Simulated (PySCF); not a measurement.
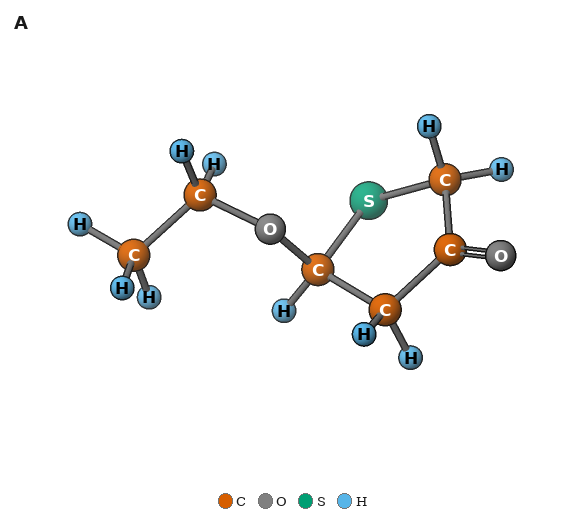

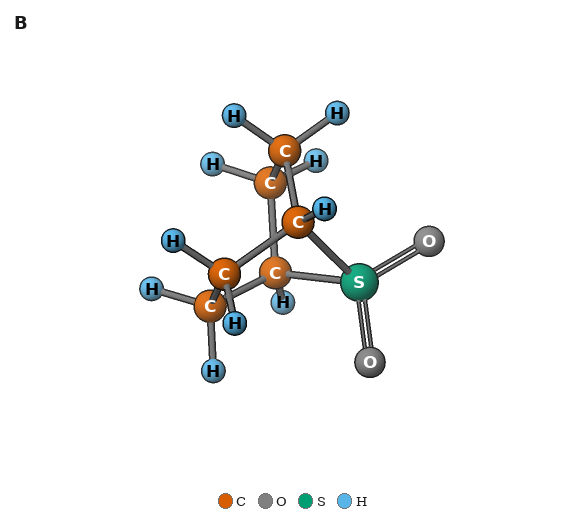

2 stationary structures of one formula. Geometries: GFN2-xTB. Electronic energies: PBE0/pcSseg-1 (PySCF 2.14.0), without zero-point energy. No frequency run is at hand to confirm each as a minimum. Each is one conformer, not always the lowest.

Are they conformers, stereoisomers or constitutional isomers?

They are constitutional isomers of C6H10O2S: A `CCO[C@@H]1CC(=O)CS1`, B `O=S1(=O)[C@H]2CC[C@@H]1CC2`.

Which is lowest in energy, and by how much?

A is lowest; B lies 134.2 kJ/mol above it.

Of two timed runs behind this (PBE0/pcSseg-1 NMR shielding; inputs of 19 atoms), the shorter took 39 s of wall time and the longer 40 s, on one thread (processor not recorded).
